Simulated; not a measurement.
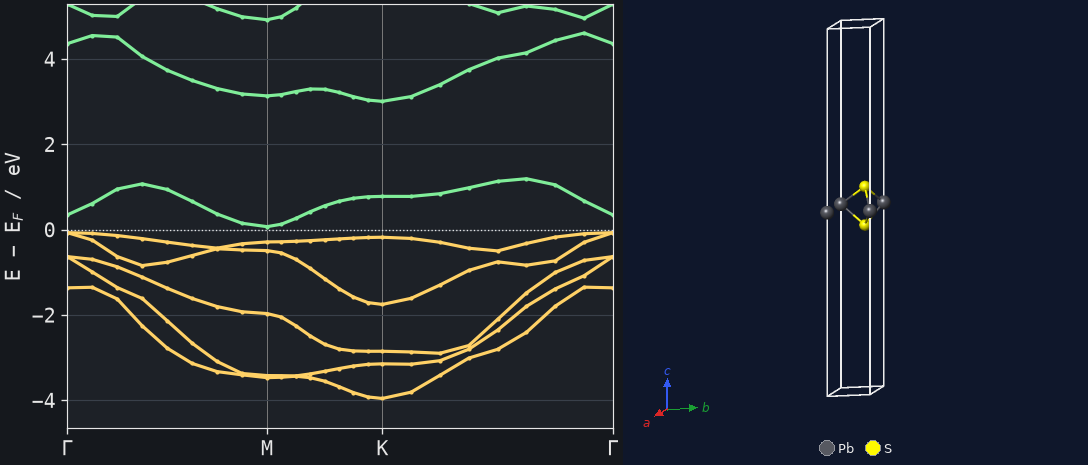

Band structure, beside the structure. Energies are counted from the Fermi level.

Calculation on PbS₂ (slab), 3 atoms in the cell, 1H type, in a field of 0.1 V/Å along the normal.

Level of theory: DFT PBE+D3(BJ), scalar-relativistic, plane waves, PAW, no spin polarisation, 12×12×1 k mesh, Gaussian smearing of 0.01 eV.

Metal, semiconductor or insulator, and what is the gap?

Answer. The bands leave a gap. The gap along this path is 0.14 eV and indirect, from the valence-band top at Γ to the conduction-band bottom at M; the smallest direct gap is 0.36 eV, at M.

How much do the top valence band and the lowest conduction band disperse along the path?

Answer. The top valence band spans 0.4 eV and the lowest conduction band 1.1 eV.

How many bands meet at the valence-band top?

Answer. Two bands meet at the valence-band top at Γ: it is doubly degenerate (spin aside).

What are the direct gaps at Γ, K and M?

Answer. The direct gaps are 0.42 eV at Γ, 0.96 eV at K and 0.36 eV at M.

Spin-orbit coupling is left out, which matters for Pb.

Cost: the PBE+D3(BJ) single point behind this (3 atoms in its input) took 23 s (wall time) on one thread (processor not recorded). The program was a development build.
